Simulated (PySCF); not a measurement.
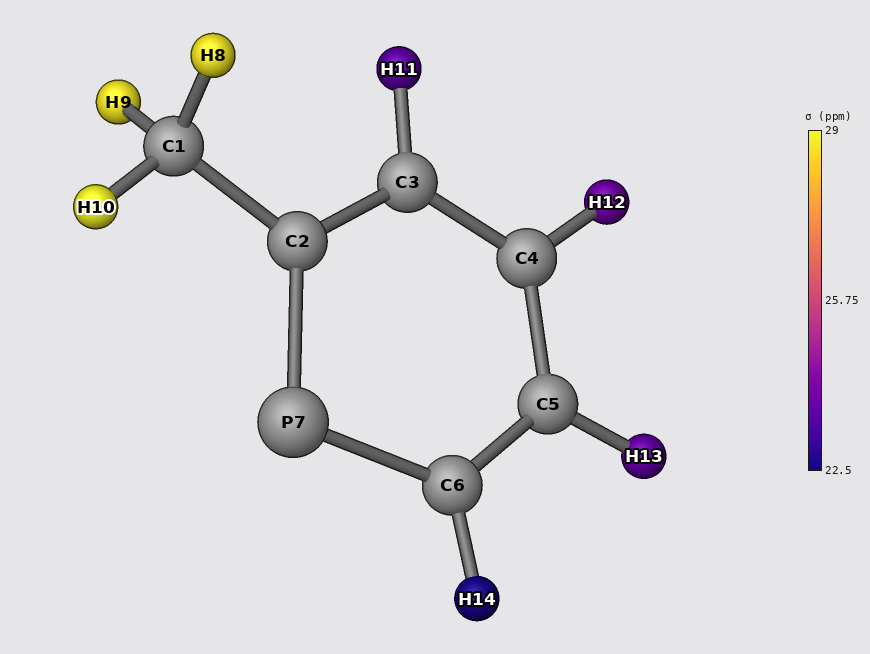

Atoms are coloured by their isotropic NMR shieldings (H only, the others grey). The computed structure is the end point of a GFN2-xTB optimisation. No frequency run is at hand to confirm it as a minimum. Method: GIAO PBE0/pcSseg-1 NMR shielding, non-relativistic, gas phase (PySCF 2.14.0).

Q: Which H atom is the most shielded (lowest chemical shift)?

A: H10 (28.89 ppm).

Q: Which H atom is the least shielded (highest chemical shift)?

A: H14 (22.63 ppm).

Q: How wide is the range of H shifts?

A: 6.26 ppm.

Give the isotropic NMR shieldings of the H atoms atom by atom.

```csv
atom,σ (ppm)
H8,28.75
H9,28.75
H10,28.89
H11,23.60
H12,23.94
H13,23.72
H14,22.63
```

The geometry is semi-empirical. Around P such bond lengths and angles can be off by a tenth of an ångström or more and by several degrees, and values that hang on the shape move with them.

Time and hardware: the PBE0/pcSseg-1 NMR shielding run behind this (14 atoms in its input) took 20 s (wall time) on one thread of Arm Neoverse V2, with a peak memory of 0.73 GiB. The host was shared with other jobs, which can slow a run.
